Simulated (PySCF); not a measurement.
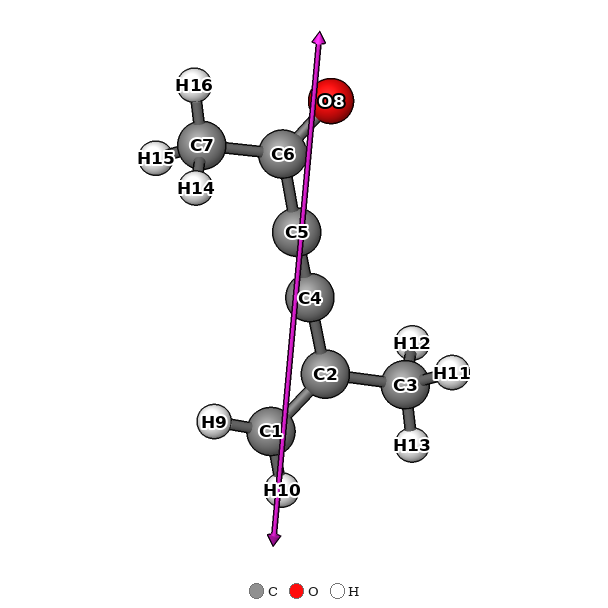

The double arrow shows the direction of the transition dipole to excited singlet state 3 (its length means nothing). The computed structure is the end point of a GFN2-xTB optimisation. No frequency run is at hand to confirm it as a minimum. Level of theory: TDDFT PBE0/def2-SVPD, vertical, gas phase, core orbitals frozen in the response (PySCF 2.14.0).

### Give its energy, strength and character.

4.84 eV (256 nm), oscillator strength 0.43, mainly HOMO → LUMO (weight 0.92); transition dipole 4.81 D.

Run time: the TDDFT PBE0/def2-SVPD run behind this (16 atoms in its input) needed 51 s of wall time on one thread of Intel Xeon Platinum 8375C, with a peak memory of 0.89 GiB. The host was shared with other jobs.
